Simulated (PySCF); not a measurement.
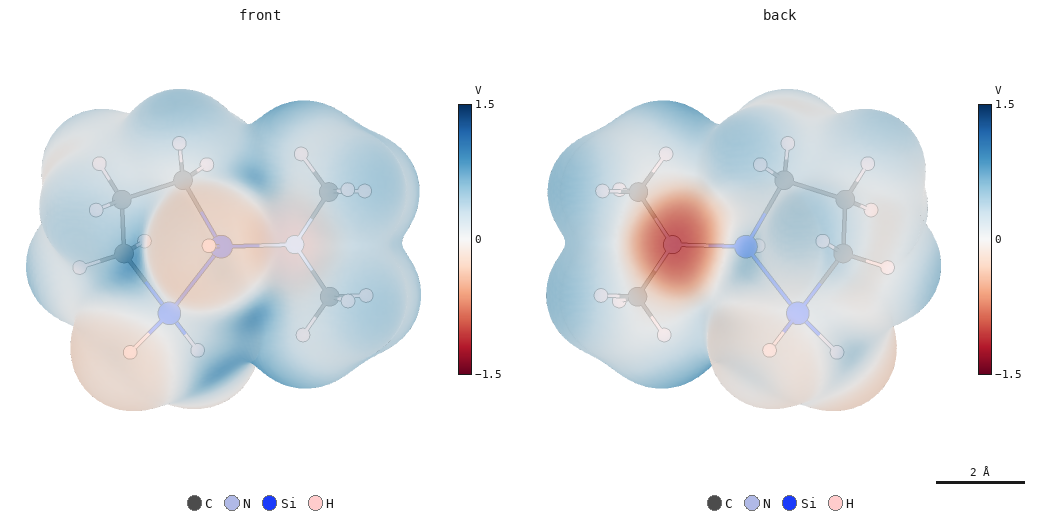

*C$_{5}$H$_{15}$NSi$_{2}$. The molecular electrostatic potential painted on the density surface at 0.002 e/bohr³, seen from the front and from behind; the colour scale runs from red (negative) to blue (positive).*

Geometry: GFN2-xTB.

Method: PySCF, PBE0/pcSseg-1, SCF density, gas phase, non-relativistic.

```xyz
23

C    -2.3595   -1.1988    0.5570
N    -1.6369   -0.2268   -0.2250
C    -2.4781    0.4190   -1.1983
Si   -0.2768    0.6122    0.4240
C     0.9091   -0.6384    1.2469
C     2.3350   -0.1432    1.0100
C     2.6085    0.1083   -0.4747
Si    1.2481    1.2541   -1.1787
H    -1.6796   -1.6895    1.2473
H    -3.1710   -0.7382    1.1337
H    -2.7988   -1.9519   -0.1036
H    -2.9360   -0.3309   -1.8494
H    -1.8800    1.0954   -1.8045
H    -3.2834    0.9955   -0.7254
H    -0.6327    1.6260    1.4511
H     0.7978   -1.6276    0.7990
H     0.7399   -0.7521    2.3175
H     2.4824    0.7886    1.5643
H     3.0546   -0.8696    1.4027
H     3.6121    0.5164   -0.5974
H     2.5952   -0.8481   -1.0015
H     1.7014    2.6504   -1.1052
H     1.0438    0.9759   -2.6067
```

**Where is the surface potential most negative and most positive?**

The most negative region (about −1.0 V, or −23 kcal/mol for a unit charge) lies over N2, the most positive (about +0.8 V, or +18 kcal/mol for a unit charge) over Si4 and Si8.

Run time: the PBE0/pcSseg-1 NMR shielding run behind this (23 atoms in its input) took 1.7 min of wall time on one thread of Arm Neoverse N1, with a peak memory of 1 GiB. The host was shared with other jobs, which can slow a run.
